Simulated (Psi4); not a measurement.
**Single-point calculation, with input and output: CH5FSSi**

- system: CH5FSSi
- method: HF/aug-cc-pVDZ, RHF (Psi4 1.11)

The geometry comes from this level: PBE0-D4/def2-TZVP.

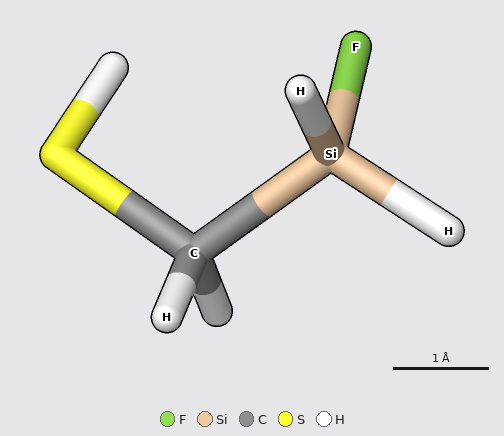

**Figure 1.** The input geometry (stick view, seen at a tilt). Bond lengths as drawn: C–H 1.09 Å, C–S 1.81 Å, C–Si 1.86 Å, F–Si 1.60 Å, H–S 1.34 Å and H–Si 1.48 to 1.49 Å.

The input (calc.py):
```python
import psi4

psi4.set_memory(1600000000)
psi4.set_num_threads(1)
psi4.set_output_file('output.dat', False)

geom = psi4.geometry("""
0 1
F     -1.203900     1.022400    -1.148300
Si     0.301800     0.797000    -0.644100
C      0.354600    -0.800100     0.313200
S     -0.845400    -0.782700     1.674000
H      1.162300     0.735300    -1.853000
H      0.674300     1.938000     0.222400
H      1.336700    -0.892800     0.786300
H      0.215400    -1.677900    -0.321900
H     -1.907300    -0.385700     0.954300
units angstrom
symmetry c1
""")

options = {'basis': 'aug-cc-pVDZ', 'reference': 'rhf', 'scf_type': 'df', 'soscf': True}
psi4.set_options(options)

e, wfn = psi4.energy("hf", return_wfn=True)
print('E =', round(e, 9))
```

Command:
```bash
python calc.py
```

The program's output:
```
Psi4 1.11 release

   => Loading Basis Set <=

    Name: AUG-CC-PVDZ
    Role: ORBITAL
    Keyword: BASIS

         ---------------------------------------------------------
                                   SCF
                              RHF Reference
                        1 Threads,   1525 MiB Core
         ---------------------------------------------------------

  ==> Geometry <==

    Molecular point group: c1
    Full point group: C1

    Geometry (in Angstrom), charge = 0, multiplicity = 1:

       Center              X                  Y                   Z               Mass
    ------------   -----------------  -----------------  -----------------  -----------------
         F           -0.831871345736     0.951447099126    -1.327807322548    18.998403162730
         SI           0.673828654264     0.726047099126    -0.823607322548    27.976926534650
         C            0.726628654264    -0.871052900874     0.133692677452    12.000000000000
         S           -0.473371345736    -0.853652900874     1.494492677452    31.972071174400
         H            1.534328654264     0.664347099126    -2.032507322548     1.007825032230
         H            1.046328654264     1.867047099126     0.042892677452     1.007825032230
         H            1.708728654264    -0.963752900874     0.606792677452     1.007825032230
         H            0.587428654264    -1.748852900874    -0.501407322548     1.007825032230
         H           -1.535271345736    -0.456652900874     0.774792677452     1.007825032230

  Running in c1 symmetry.

  Rotational constants: A =      0.29011  B =      0.08305  C =      0.07025 [cm^-1]
  Rotational constants: A =   8697.31332  B =   2489.74508  C =   2106.19050 [MHz]
  Nuclear repulsion =  221.279946315501661

  Charge       = 0
  Multiplicity = 1
  Electrons    = 50
  Nalpha       = 25
  Nbeta        = 25

  ==> Algorithm <==

  SCF Algorithm Type is DF.
  DIIS enabled.
  MOM disabled.
  Fractional occupation disabled.
  Guess Type is SAD.
  Energy threshold   = 1.00e-06
  Density threshold  = 1.00e-06
  Integral threshold = 1.00e-12

  ==> Primary Basis <==

  Basis Set: AUG-CC-PVDZ
    Blend: AUG-CC-PVDZ
    Number of shells: 65
    Number of basis functions: 145
    Number of Cartesian functions: 153
    Spherical Harmonics?: true
    Max angular momentum: 2

   => Loading Basis Set <=

    Name: (AUG-CC-PVDZ AUX)
    Role: JKFIT
    Keyword: DF_BASIS_SCF

  ==> Integral Setup <==

  DFHelper Memory: AOs need 0.098 GiB; user supplied 1.118 GiB.
  SCF_SUBTYPE=INCORE selected. In-core MEM_DF algorithm will be used.
  Using in-core AOs.

  ==> MemDFJK: Density-Fitted J/K Matrices <==

    J tasked:                   Yes
    K tasked:                   Yes
    wK tasked:                   No
    Memory [MiB]:              1144
    Algorithm:                 Core
    Schwarz Cutoff:           1E-12
    Mask sparsity (%):       0.0000
    Fitting Condition:        1E-10

   => Auxiliary Basis Set <=

  Basis Set: (AUG-CC-PVDZ AUX)
    Blend: AUG-CC-PVDZ-JKFIT
    Number of shells: 196
    Number of basis functions: 588
    Number of Cartesian functions: 677
    Spherical Harmonics?: true
    Max angular momentum: 3

  Minimum eigenvalue in the overlap matrix is 2.9545304456E-04.
  Reciprocal condition number of the overlap matrix is 2.6981876058E-05.
    Using symmetric orthogonalization.

  ==> Pre-Iterations <==

  SCF Guess: Superposition of Atomic Densities via on-the-fly atomic UHF (no occupation information).

   -------------------------
    Irrep   Nso     Nmo
   -------------------------
     A        145     145
   -------------------------
    Total     145     145
   -------------------------

  ==> Iterations <==

                           Total Energy        Delta E     RMS |[F,P]|

   @DF-RHF iter SAD:  -826.15626832402313   -8.26156e+02   0.00000e+00
   @DF-RHF iter   1:  -826.65633447997050   -5.00066e-01   2.88203e-03 ADIIS/DIIS
   @DF-RHF iter   2:  -826.73734951630661   -8.10150e-02   1.51310e-03 ADIIS/DIIS
   @DF-RHF iter   3:  -826.75701916828700   -1.96697e-02   2.76199e-04 SOSCF, nmicro=5
   @DF-RHF iter   4:  -826.75868289166476   -1.66372e-03   4.18059e-06 SOSCF, nmicro=5
   @DF-RHF iter   5:  -826.75868318933135   -2.97667e-07   9.61178e-08 SOSCF, nmicro=conv
  Energy and wave function converged.

  ==> Post-Iterations <==

    Orbital Energies [Eh]
    ---------------------

    Doubly Occupied:

       1A    -91.966774     2A    -68.838694     3A    -26.300018
       4A    -11.266096     5A     -8.968390     6A     -6.650438
       7A     -6.649157     8A     -6.646939     9A     -6.180504
      10A     -4.288116    11A     -4.286411    12A     -4.286288
      13A     -1.594159    14A     -1.052207    15A     -0.879214
      16A     -0.767828    17A     -0.674264    18A     -0.671353
      19A     -0.635036    20A     -0.612065    21A     -0.540967
      22A     -0.529033    23A     -0.485010    24A     -0.447358
      25A     -0.360809

    Virtual:

      26A      0.035016    27A      0.045321    28A      0.048590
      29A      0.056056    30A      0.073835    31A      0.079448
      32A      0.082845    33A      0.094621    34A      0.099345
      35A      0.129498    36A      0.142267    37A      0.151479
      38A      0.156617    39A      0.161627    40A      0.166590
      41A      0.171977    42A      0.194703    43A      0.212463
      44A      0.218167    45A      0.219931    46A      0.238127
      47A      0.249762    48A      0.260940    49A      0.285332
      50A      0.300859    51A      0.314345    52A      0.329208
      53A      0.342740    54A      0.351031    55A      0.371959
      56A      0.381601    57A      0.394696    58A      0.404749
      59A      0.418229    60A      0.431629    61A      0.439506
      62A      0.452343    63A      0.453946    64A      0.470999
      65A      0.501167    66A      0.513841    67A      0.519302
      68A      0.531793    69A      0.550899    70A      0.561736
      71A      0.570878    72A      0.584265    73A      0.586549
      74A      0.602753    75A      0.608872    76A      0.623785
      77A      0.646700    78A      0.663575    79A      0.673097
      80A      0.683274    81A      0.685330    82A      0.715371
      83A      0.725367    84A      0.768012    85A      0.805256
      86A      0.838639    87A      0.852278    88A      0.899188
      89A      0.924418    90A      0.938544    91A      0.994305
      92A      1.010770    93A      1.028081    94A      1.038208
      95A      1.062049    96A      1.113985    97A      1.141988
      98A      1.149202    99A      1.180061   100A      1.187848
     101A      1.249072   102A      1.267853   103A      1.285442
     104A      1.349470   105A      1.370275   106A      1.396518
     107A      1.410730   108A      1.458396   109A      1.470732
     110A      1.548117   111A      1.565850   112A      1.579612
     113A      1.621623   114A      1.688105   115A      1.755551
     116A      1.784597   117A      1.797501   118A      1.840788
     119A      1.876602   120A      1.923227   121A      1.944147
     122A      1.959981   123A      2.007759   124A      2.056423
     125A      2.099286   126A      2.115487   127A      2.153714
     128A      2.186977   129A      2.212730   130A      2.244713
     131A      2.294447   132A      2.340018   133A      2.359754
     134A      2.409915   135A      2.437858   136A      2.469888
     137A      2.540728   138A      2.853852   139A      2.953310
     140A      3.171563   141A      4.933909   142A      4.968668
     143A      5.040097   144A      5.054279   145A      5.115067

    Final Occupation by Irrep:
              A
    DOCC [    25 ]
    NA   [    25 ]
    NB   [    25 ]

  @DF-RHF Final Energy:  -826.75868318933135

   => Energetics <=

    Nuclear Repulsion Energy =            221.2799463155016610
    One-Electron Energy =               -1584.9230035327454971
    Two-Electron Energy =                 536.8843740279125996
    Total Energy =                       -826.7586831893313501

Computation Completed

Properties will be evaluated at   0.000000,   0.000000,   0.000000 [a0]

Properties computed using the SCF density matrix

 Multipole Moments:

 ------------------------------------------------------------------------------------
     Multipole            Electronic (a.u.)      Nuclear  (a.u.)        Total (a.u.)
 ------------------------------------------------------------------------------------

 L = 1.  Multiply by 2.5417464519 to convert [e a0] to [Debye]
 Dipole X            :         -3.2536526            3.9195428            0.6658902
 Dipole Y            :          1.3275330           -1.5022284           -0.1746954
 Dipole Z            :         -0.5082608            0.2340121           -0.2742487
 Magnitude           :                                                    0.7410402

 ------------------------------------------------------------------------------------

	total time  =          3 seconds =       0.05 minutes
```

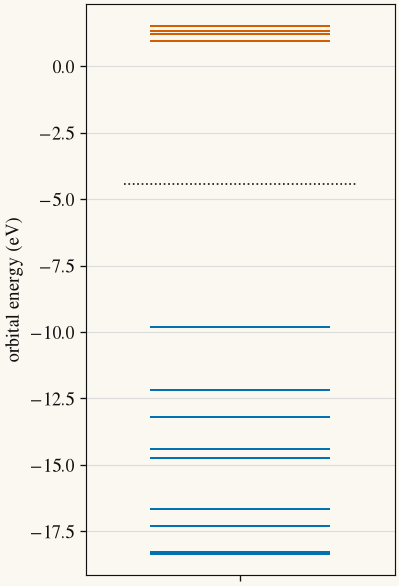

**Figure 2.** Orbital energies near the frontier; the dotted line parts filled from empty levels, and levels within 0.02 eV of each other stand side by side. Highest filled −9.82 eV, lowest empty 0.95 eV, 10.77 eV apart.

Summary:

- outcome: converged
- total energy: −826.758683 hartree
- basis functions: 145
- HOMO: −9.82 eV
- LUMO: 0.95 eV
- dipole moment: 1.88 D
- hardware: 1 thread of Intel Xeon (Sapphire Rapids), 16 GiB of memory available, shared host
- wall time: 4.2 s
- peak memory: 0.34 GiB
